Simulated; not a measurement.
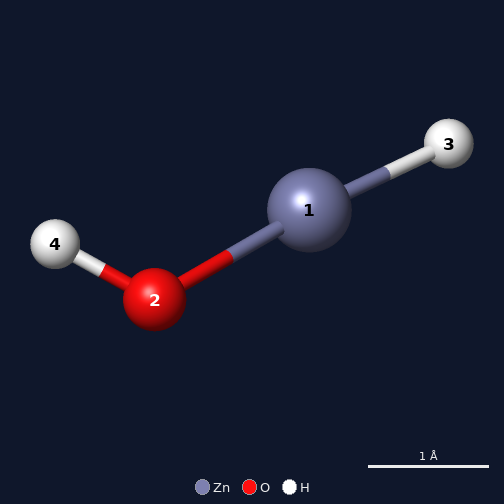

The view is orthographic, and the bar gives the scale. The geometry was computed by an optimisation with PBE0-D4/def2-TZVP.

Give an XYZ file in the frame of the picture: x to the right, y up, z towards the viewer, origin at the mean of the atomic positions.

```xyz
4
H2OZn
Zn   0.57   0.12  -0.29
O   -0.73  -0.63   0.65
H    1.74   0.68  -1.08
H   -1.57  -0.17   0.72
```

A run of the PBE0-D4/def2-TZVP relaxation behind this (4 atoms in its input) took 1.9 s of wall time on 4 threads of Arm Neoverse V2. The host was shared, so the time is rough. The program was a development build.
